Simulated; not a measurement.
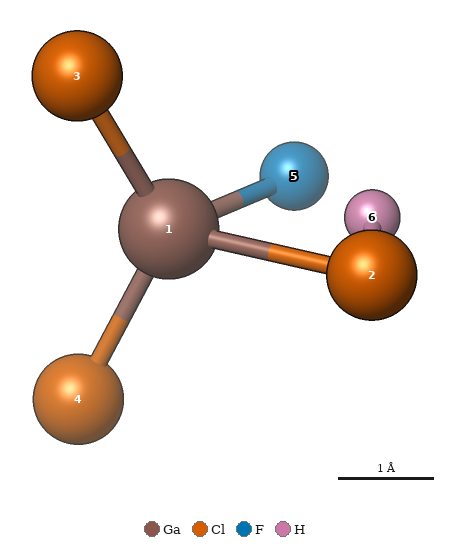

The starting structure (ball-and-stick view, seen at a tilt; atoms are numbered from 1 in the order of the input). Sticks mark near contacts.

# Run report: GaHCl3F, molecular dynamics (part 1 of 4)

The run: molecular dynamics of GaHCl3F. Method and program: RKS B3LYP-D4/def2-SVP.

It belongs to a series of runs on one base structure; here: dynamics from the highest image of the converged band. Figures and captions count atoms from 1; the log counts them from 0 in places.

Input file
```yaml
crystal:
  periodic: [false, false, false]
  atoms:
    - { symbol: Ga, position_ang: [0.016987, -0.333719, -0.120569] }
    - { symbol: Cl, position_ang: [0.023742, 0.007046, 2.309777] }
    - { symbol: Cl, position_ang: [1.893568, 0.240105, -0.955585] }
    - { symbol: Cl, position_ang: [-1.887474, 0.163791, -0.941117] }
    - { symbol: F, position_ang: [0.052313, -2.039843, 0.65499] }
    - { symbol: H, position_ang: [0.046864, -1.34888, 1.802203] }
basis:
  gaussian: { orbitals: def2-SVP }
hamiltonian:
  xc: b3lyp
  dispersion: d4
md:
  timestep: 0.5
  n_steps: 177
  ensemble: nve
  temperature: 300.0
  initial_velocities: maxwell_boltzmann
  seed: 7155
```

Launched with:
```bash
dft run input.yaml --threads 2 --pin off --max-ram 3072MiB --backend cpu --events-out ev --progress --plain --runs-dir out
```

What the program printed
```
Engine: dft, aarch64-unknown-linux-gnu
Functional definition: B3LYP
  parameter a0 = 0.2
  parameter ax = 0.72
  parameter ac = 0.81
  exchange = (1 - a0 - ax)*slater_x + ax*b88_x + a0*exact_x
  correlation = (1 - ac)*vwn_rpa_c + ac*lyp_c
1033 factors; integrals over basis functions are off by at most 3.2e-4 eV
mean field evaluation 1: about -92662.6997 eV, gradient 4.0e1 eV
mean field evaluation 2: about -92657.3716 eV, gradient 7.2e1 eV
mean field evaluation 4: about -92665.3331 eV, gradient 2.3e0 eV
mean field evaluation 8: about -92665.3554 eV, gradient 7.5e-2 eV
mean field evaluation 16: about -92665.3555 eV, gradient 4.7e-5 eV
mean field -92665.35545227 eV, -3405.3890020371 hartree, gradient 4.7e-5 eV, S^2 0.000000; 0 other end points of the search recorded, 0 dependent functions left out
the calculation of the forces begins
reference -92665.35569139 eV, -3405.3890108244 hartree; 46, 46 occupied and 59, 59 virtual orbitals, 1033 factors
md step     0: t =     0.00 fs  T =   300.0 K  F+E_penalty+E_count = -92665.69354126 eV  E_kin = 0.155112 eV  conserved = -92665.53842926 eV  (26 SCF iters)
these checks for a lower state are left out or cut short: starts, cluster_reference, orbital_swaps, neighbouring_geometries, increment
1033 factors; integrals over basis functions are off by at most 3.2e-4 eV
mean field -92665.35513695 eV, -3405.3889904492 hartree, gradient 1.2e-5 eV, S^2 0.000000; 0 other end points of the search recorded, 0 dependent functions left out
the calculation of the forces begins
reference -92665.35537610 eV, -3405.3889992378 hartree; 46, 46 occupied and 59, 59 virtual orbitals, 1033 factors
md step     1: t =     0.50 fs  T =   299.6 K  F+E_penalty+E_count = -92665.69331535 eV  E_kin = 0.154882 eV  conserved = -92665.53843339 eV  (31 SCF iters)
[... from here on the SCF iterations and repeated set-up lines of each step are left out, up to the last step ...]
md step     2: t =     1.00 fs  T =   298.0 K  F+E_penalty+E_count = -92665.69252588 eV  E_kin = 0.154090 eV  conserved = -92665.53843589 eV  (31 SCF iters)
md step     3: t =     1.50 fs  T =   295.4 K  F+E_penalty+E_count = -92665.69115369 eV  E_kin = 0.152717 eV  conserved = -92665.53843636 eV  (31 SCF iters)
md step     4: t =     2.00 fs  T =   291.6 K  F+E_penalty+E_count = -92665.68921063 eV  E_kin = 0.150776 eV  conserved = -92665.53843428 eV  (32 SCF iters)
md step     5: t =     2.50 fs  T =   286.9 K  F+E_penalty+E_count = -92665.68674667 eV  E_kin = 0.148317 eV  conserved = -92665.53842953 eV  (32 SCF iters)
md step     6: t =     3.00 fs  T =   281.3 K  F+E_penalty+E_count = -92665.68385334 eV  E_kin = 0.145431 eV  conserved = -92665.53842202 eV  (31 SCF iters)
md step     7: t =     3.50 fs  T =   275.1 K  F+E_penalty+E_count = -92665.68066260 eV  E_kin = 0.142250 eV  conserved = -92665.53841224 eV  (31 SCF iters)
md step     8: t =     4.00 fs  T =   268.7 K  F+E_penalty+E_count = -92665.67733800 eV  E_kin = 0.138937 eV  conserved = -92665.53840133 eV  (31 SCF iters)
md step     9: t =     4.50 fs  T =   262.4 K  F+E_penalty+E_count = -92665.67405717 eV  E_kin = 0.135666 eV  conserved = -92665.53839085 eV  (31 SCF iters)
md step    10: t =     5.00 fs  T =   256.5 K  F+E_penalty+E_count = -92665.67098761 eV  E_kin = 0.132605 eV  conserved = -92665.53838255 eV  (25 SCF iters)
md step    11: t =     5.50 fs  T =   251.2 K  F+E_penalty+E_count = -92665.66825920 eV  E_kin = 0.129881 eV  conserved = -92665.53837813 eV  (24 SCF iters)
md step    12: t =     6.00 fs  T =   246.7 K  F+E_penalty+E_count = -92665.66593934 eV  E_kin = 0.127561 eV  conserved = -92665.53837862 eV  (24 SCF iters)
md step    13: t =     6.50 fs  T =   243.0 K  F+E_penalty+E_count = -92665.66401766 eV  E_kin = 0.125634 eV  conserved = -92665.53838413 eV  (24 SCF iters)
md step    14: t =     7.00 fs  T =   239.8 K  F+E_penalty+E_count = -92665.66240533 eV  E_kin = 0.124012 eV  conserved = -92665.53839369 eV  (24 SCF iters)
md step    15: t =     7.50 fs  T =   237.0 K  F+E_penalty+E_count = -92665.66095089 eV  E_kin = 0.122545 eV  conserved = -92665.53840542 eV  (24 SCF iters)
md step    16: t =     8.00 fs  T =   234.1 K  F+E_penalty+E_count = -92665.65946992 eV  E_kin = 0.121053 eV  conserved = -92665.53841709 eV  (24 SCF iters)
md step    17: t =     8.50 fs  T =   230.8 K  F+E_penalty+E_count = -92665.65778192 eV  E_kin = 0.119356 eV  conserved = -92665.53842617 eV  (24 SCF iters)
md step    18: t =     9.00 fs  T =   226.9 K  F+E_penalty+E_count = -92665.65574720 eV  E_kin = 0.117317 eV  conserved = -92665.53843067 eV  (26 SCF iters)
md step    19: t =     9.50 fs  T =   222.2 K  F+E_penalty+E_count = -92665.65329583 eV  E_kin = 0.114866 eV  conserved = -92665.53842981 eV  (24 SCF iters)
md step    20: t =    10.00 fs  T =   216.7 K  F+E_penalty+E_count = -92665.65044211 eV  E_kin = 0.112018 eV  conserved = -92665.53842376 eV  (25 SCF iters)
md step    21: t =    10.50 fs  T =   210.6 K  F+E_penalty+E_count = -92665.64728382 eV  E_kin = 0.108871 eV  conserved = -92665.53841319 eV  (25 SCF iters)
md step    22: t =    11.00 fs  T =   204.2 K  F+E_penalty+E_count = -92665.64398833 eV  E_kin = 0.105588 eV  conserved = -92665.53839987 eV  (25 SCF iters)
md step    23: t =    11.50 fs  T =   198.0 K  F+E_penalty+E_count = -92665.64076649 eV  E_kin = 0.102381 eV  conserved = -92665.53838580 eV  (25 SCF iters)
md step    24: t =    12.00 fs  T =   192.4 K  F+E_penalty+E_count = -92665.63784111 eV  E_kin = 0.099468 eV  conserved = -92665.53837308 eV  (25 SCF iters)
md step    25: t =    12.50 fs  T =   187.7 K  F+E_penalty+E_count = -92665.63541361 eV  E_kin = 0.097050 eV  conserved = -92665.53836361 eV  (24 SCF iters)
md step    26: t =    13.00 fs  T =   184.3 K  F+E_penalty+E_count = -92665.63363359 eV  E_kin = 0.095275 eV  conserved = -92665.53835895 eV  (24 SCF iters)
md step    27: t =    13.50 fs  T =   182.2 K  F+E_penalty+E_count = -92665.63257479 eV  E_kin = 0.094215 eV  conserved = -92665.53836002 eV  (24 SCF iters)
md step    28: t =    14.00 fs  T =   181.5 K  F+E_penalty+E_count = -92665.63222081 eV  E_kin = 0.093854 eV  conserved = -92665.53836723 eV  (24 SCF iters)
md step    29: t =    14.50 fs  T =   182.0 K  F+E_penalty+E_count = -92665.63246175 eV  E_kin = 0.094082 eV  conserved = -92665.53837951 eV  (24 SCF iters)
md step    30: t =    15.00 fs  T =   183.2 K  F+E_penalty+E_count = -92665.63310676 eV  E_kin = 0.094711 eV  conserved = -92665.53839544 eV  (24 SCF iters)
md step    31: t =    15.50 fs  T =   184.7 K  F+E_penalty+E_count = -92665.63390902 eV  E_kin = 0.095496 eV  conserved = -92665.53841269 eV  (24 SCF iters)
md step    32: t =    16.00 fs  T =   186.0 K  F+E_penalty+E_count = -92665.63460489 eV  E_kin = 0.096177 eV  conserved = -92665.53842811 eV  (24 SCF iters)
md step    33: t =    16.50 fs  T =   186.7 K  F+E_penalty+E_count = -92665.63496281 eV  E_kin = 0.096524 eV  conserved = -92665.53843838 eV  (24 SCF iters, 3 dispersion substeps)
md step    34: t =    17.00 fs  T =   186.4 K  F+E_penalty+E_count = -92665.63483487 eV  E_kin = 0.096394 eV  conserved = -92665.53844132 eV  (24 SCF iters, 3 dispersion substeps)
md step    35: t =    17.50 fs  T =   185.2 K  F+E_penalty+E_count = -92665.63419661 eV  E_kin = 0.095762 eV  conserved = -92665.53843449 eV  (24 SCF iters, 3 dispersion substeps)
md step    36: t =    18.00 fs  T =   183.3 K  F+E_penalty+E_count = -92665.63317046 eV  E_kin = 0.094752 eV  conserved = -92665.53841882 eV  (24 SCF iters, 3 dispersion substeps)
md step    37: t =    18.50 fs  T =   181.1 K  F+E_penalty+E_count = -92665.63201203 eV  E_kin = 0.093614 eV  conserved = -92665.53839757 eV  (24 SCF iters, 3 dispersion substeps)
md step    38: t =    19.00 fs  T =   179.3 K  F+E_penalty+E_count = -92665.63106050 eV  E_kin = 0.092685 eV  conserved = -92665.53837557 eV  (24 SCF iters, 3 dispersion substeps)
md step    39: t =    19.50 fs  T =   178.5 K  F+E_penalty+E_count = -92665.63066018 eV  E_kin = 0.092301 eV  conserved = -92665.53835905 eV  (24 SCF iters, 3 dispersion substeps)
md step    40: t =    20.00 fs  T =   179.3 K  F+E_penalty+E_count = -92665.63106922 eV  E_kin = 0.092717 eV  conserved = -92665.53835268 eV  (27 SCF iters, 3 dispersion substeps)
md step    41: t =    20.50 fs  T =   181.9 K  F+E_penalty+E_count = -92665.63238634 eV  E_kin = 0.094028 eV  conserved = -92665.53835866 eV  (24 SCF iters, 3 dispersion substeps)
md step    42: t =    21.00 fs  T =   185.9 K  F+E_penalty+E_count = -92665.63451740 eV  E_kin = 0.096142 eV  conserved = -92665.53837574 eV  (25 SCF iters, 3 dispersion substeps)
md step    43: t =    21.50 fs  T =   191.1 K  F+E_penalty+E_count = -92665.63719496 eV  E_kin = 0.098795 eV  conserved = -92665.53839964 eV  (25 SCF iters, 3 dispersion substeps)
md step    44: t =    22.00 fs  T =   196.5 K  F+E_penalty+E_count = -92665.64004460 eV  E_kin = 0.101620 eV  conserved = -92665.53842453 eV  (24 SCF iters, 3 dispersion substeps)
md step    45: t =    22.50 fs  T =   201.6 K  F+E_penalty+E_count = -92665.64267613 eV  E_kin = 0.104232 eV  conserved = -92665.53844455 eV  (25 SCF iters, 3 dispersion substeps)
md step    46: t =    23.00 fs  T =   205.6 K  F+E_penalty+E_count = -92665.64477276 eV  E_kin = 0.106317 eV  conserved = -92665.53845561 eV  (25 SCF iters, 3 dispersion substeps)
md step    47: t =    23.50 fs  T =   208.3 K  F+E_penalty+E_count = -92665.64615466 eV  E_kin = 0.107698 eV  conserved = -92665.53845660 eV  (25 SCF iters, 3 dispersion substeps)
md step    48: t =    24.00 fs  T =   209.6 K  F+E_penalty+E_count = -92665.64680302 eV  E_kin = 0.108355 eV  conserved = -92665.53844811 eV  (25 SCF iters, 3 dispersion substeps)
md step    49: t =    24.50 fs  T =   209.7 K  F+E_penalty+E_count = -92665.64684903 eV  E_kin = 0.108416 eV  conserved = -92665.53843281 eV  (25 SCF iters, 3 dispersion substeps)
md step    50: t =    25.00 fs  T =   209.1 K  F+E_penalty+E_count = -92665.64653351 eV  E_kin = 0.108119 eV  conserved = -92665.53841419 eV  (24 SCF iters, 3 dispersion substeps)
md step    51: t =    25.50 fs  T =   208.4 K  F+E_penalty+E_count = -92665.64615202 eV  E_kin = 0.107756 eV  conserved = -92665.53839587 eV  (24 SCF iters, 3 dispersion substeps)
md step    52: t =    26.00 fs  T =   208.1 K  F+E_penalty+E_count = -92665.64599730 eV  E_kin = 0.107616 eV  conserved = -92665.53838091 eV  (24 SCF iters, 3 dispersion substeps)
md step    53: t =    26.50 fs  T =   208.8 K  F+E_penalty+E_count = -92665.64630866 eV  E_kin = 0.107937 eV  conserved = -92665.53837170 eV  (24 SCF iters, 3 dispersion substeps)
md step    54: t =    27.00 fs  T =   210.6 K  F+E_penalty+E_count = -92665.64723374 eV  E_kin = 0.108864 eV  conserved = -92665.53836961 eV  (24 SCF iters, 3 dispersion substeps)
md step    55: t =    27.50 fs  T =   213.6 K  F+E_penalty+E_count = -92665.64880602 eV  E_kin = 0.110431 eV  conserved = -92665.53837499 eV  (24 SCF iters, 3 dispersion substeps)
md step    56: t =    28.00 fs  T =   217.7 K  F+E_penalty+E_count = -92665.65093901 eV  E_kin = 0.112552 eV  conserved = -92665.53838716 eV  (24 SCF iters, 3 dispersion substeps)
md step    57: t =    28.50 fs  T =   222.5 K  F+E_penalty+E_count = -92665.65343715 eV  E_kin = 0.115033 eV  conserved = -92665.53840448 eV  (24 SCF iters, 3 dispersion substeps)
md step    58: t =    29.00 fs  T =   227.4 K  F+E_penalty+E_count = -92665.65602276 eV  E_kin = 0.117598 eV  conserved = -92665.53842442 eV  (24 SCF iters, 3 dispersion substeps)
md step    59: t =    29.50 fs  T =   232.0 K  F+E_penalty+E_count = -92665.65837714 eV  E_kin = 0.119933 eV  conserved = -92665.53844376 eV  (24 SCF iters, 3 dispersion substeps)
md step    60: t =    30.00 fs  T =   235.4 K  F+E_penalty+E_count = -92665.66019218 eV  E_kin = 0.121733 eV  conserved = -92665.53845884 eV  (24 SCF iters, 3 dispersion substeps)
md step    61: t =    30.50 fs  T =   237.4 K  F+E_penalty+E_count = -92665.66122698 eV  E_kin = 0.122760 eV  conserved = -92665.53846663 eV  (24 SCF iters, 3 dispersion substeps)
md step    62: t =    31.00 fs  T =   237.7 K  F+E_penalty+E_count = -92665.66135842 eV  E_kin = 0.122893 eV  conserved = -92665.53846500 eV  (24 SCF iters, 3 dispersion substeps)
md step    63: t =    31.50 fs  T =   236.3 K  F+E_penalty+E_count = -92665.66061479 eV  E_kin = 0.122162 eV  conserved = -92665.53845298 eV  (26 SCF iters, 3 dispersion substeps)
md step    64: t =    32.00 fs  T =   233.5 K  F+E_penalty+E_count = -92665.65918257 eV  E_kin = 0.120750 eV  conserved = -92665.53843287 eV  (24 SCF iters, 3 dispersion substeps)
md step    65: t =    32.50 fs  T =   230.1 K  F+E_penalty+E_count = -92665.65737418 eV  E_kin = 0.118965 eV  conserved = -92665.53840904 eV  (25 SCF iters)
md step    66: t =    33.00 fs  T =   226.6 K  F+E_penalty+E_count = -92665.65556100 eV  E_kin = 0.117175 eV  conserved = -92665.53838636 eV  (25 SCF iters)
md step    67: t =    33.50 fs  T =   223.8 K  F+E_penalty+E_count = -92665.65408820 eV  E_kin = 0.115717 eV  conserved = -92665.53837164 eV  (24 SCF iters)
md step    68: t =    34.00 fs  T =   222.1 K  F+E_penalty+E_count = -92665.65318449 eV  E_kin = 0.114816 eV  conserved = -92665.53836803 eV  (23 SCF iters)
md step    69: t =    34.50 fs  T =   221.5 K  F+E_penalty+E_count = -92665.65290604 eV  E_kin = 0.114530 eV  conserved = -92665.53837626 eV  (24 SCF iters)
md step    70: t =    35.00 fs  T =   221.9 K  F+E_penalty+E_count = -92665.65312431 eV  E_kin = 0.114730 eV  conserved = -92665.53839384 eV  (24 SCF iters)
md step    71: t =    35.50 fs  T =   222.7 K  F+E_penalty+E_count = -92665.65356493 eV  E_kin = 0.115149 eV  conserved = -92665.53841578 eV  (24 SCF iters)
md step    72: t =    36.00 fs  T =   223.3 K  F+E_penalty+E_count = -92665.65388403 eV  E_kin = 0.115448 eV  conserved = -92665.53843632 eV  (24 SCF iters)
md step    73: t =    36.50 fs  T =   223.0 K  F+E_penalty+E_count = -92665.65375731 eV  E_kin = 0.115307 eV  conserved = -92665.53845059 eV  (24 SCF iters)
md step    74: t =    37.00 fs  T =   221.5 K  F+E_penalty+E_count = -92665.65295623 eV  E_kin = 0.114501 eV  conserved = -92665.53845558 eV  (24 SCF iters)
md step    75: t =    37.50 fs  T =   218.4 K  F+E_penalty+E_count = -92665.65139467 eV  E_kin = 0.112943 eV  conserved = -92665.53845117 eV  (24 SCF iters)
md step    76: t =    38.00 fs  T =   214.1 K  F+E_penalty+E_count = -92665.64913715 eV  E_kin = 0.110699 eV  conserved = -92665.53843859 eV  (24 SCF iters)
md step    77: t =    38.50 fs  T =   208.8 K  F+E_penalty+E_count = -92665.64637737 eV  E_kin = 0.107957 eV  conserved = -92665.53842076 eV  (24 SCF iters)
md step    78: t =    39.00 fs  T =   203.1 K  F+E_penalty+E_count = -92665.64339380 eV  E_kin = 0.104993 eV  conserved = -92665.53840115 eV  (24 SCF iters)
md step    79: t =    39.50 fs  T =   197.5 K  F+E_penalty+E_count = -92665.64049593 eV  E_kin = 0.102113 eV  conserved = -92665.53838292 eV  (24 SCF iters)
md step    80: t =    40.00 fs  T =   192.6 K  F+E_penalty+E_count = -92665.63797189 eV  E_kin = 0.099603 eV  conserved = -92665.53836893 eV  (24 SCF iters)
md step    81: t =    40.50 fs  T =   188.9 K  F+E_penalty+E_count = -92665.63604335 eV  E_kin = 0.097682 eV  conserved = -92665.53836113 eV  (24 SCF iters)
md step    82: t =    41.00 fs  T =   186.6 K  F+E_penalty+E_count = -92665.63483323 eV  E_kin = 0.096473 eV  conserved = -92665.53836072 eV  (24 SCF iters)
md step    83: t =    41.50 fs  T =   185.6 K  F+E_penalty+E_count = -92665.63434768 eV  E_kin = 0.095980 eV  conserved = -92665.53836779 eV  (24 SCF iters)
md step    84: t =    42.00 fs  T =   185.9 K  F+E_penalty+E_count = -92665.63447467 eV  E_kin = 0.096093 eV  conserved = -92665.53838141 eV  (25 SCF iters)
md step    85: t =    42.50 fs  T =   186.8 K  F+E_penalty+E_count = -92665.63499938 eV  E_kin = 0.096600 eV  conserved = -92665.53839963 eV  (26 SCF iters)
md step    86: t =    43.00 fs  T =   188.0 K  F+E_penalty+E_count = -92665.63563685 eV  E_kin = 0.097217 eV  conserved = -92665.53841944 eV  (24 SCF iters)
md step    87: t =    43.50 fs  T =   188.9 K  F+E_penalty+E_count = -92665.63608054 eV  E_kin = 0.097643 eV  conserved = -92665.53843708 eV  (25 SCF iters)
md step    88: t =    44.00 fs  T =   188.8 K  F+E_penalty+E_count = -92665.63606232 eV  E_kin = 0.097614 eV  conserved = -92665.53844852 eV  (25 SCF iters)
md step    89: t =    44.50 fs  T =   187.5 K  F+E_penalty+E_count = -92665.63541563 eV  E_kin = 0.096965 eV  conserved = -92665.53845068 eV  (25 SCF iters)
md step    90: t =    45.00 fs  T =   185.1 K  F+E_penalty+E_count = -92665.63412611 eV  E_kin = 0.095685 eV  conserved = -92665.53844121 eV  (25 SCF iters)
md step    91: t =    45.50 fs  T =   181.7 K  F+E_penalty+E_count = -92665.63235811 eV  E_kin = 0.093937 eV  conserved = -92665.53842131 eV  (24 SCF iters)
md step    92: t =    46.00 fs  T =   178.0 K  F+E_penalty+E_count = -92665.63043658 eV  E_kin = 0.092042 eV  conserved = -92665.53839497 eV  (24 SCF iters)
md step    93: t =    46.50 fs  T =   174.9 K  F+E_penalty+E_count = -92665.62878295 eV  E_kin = 0.090414 eV  conserved = -92665.53836867 eV  (24 SCF iters)
md step    94: t =    47.00 fs  T =   173.0 K  F+E_penalty+E_count = -92665.62781325 eV  E_kin = 0.089464 eV  conserved = -92665.53834970 eV  (25 SCF iters)
md step    95: t =    47.50 fs  T =   173.1 K  F+E_penalty+E_count = -92665.62782498 eV  E_kin = 0.089481 eV  conserved = -92665.53834388 eV  (24 SCF iters)
md step    96: t =    48.00 fs  T =   175.1 K  F+E_penalty+E_count = -92665.62890863 eV  E_kin = 0.090555 eV  conserved = -92665.53835355 eV  (24 SCF iters)
md step    97: t =    48.50 fs  T =   179.0 K  F+E_penalty+E_count = -92665.63091480 eV  E_kin = 0.092539 eV  conserved = -92665.53837590 eV  (24 SCF iters)
```

The B3LYP-D4/def2-SVP dynamics run behind this (6 atoms in its input) took 10 min (wall time) on 2 threads of Arm Neoverse V1, with a peak memory of 0.26 GiB. The host was shared, and the program was a development build.
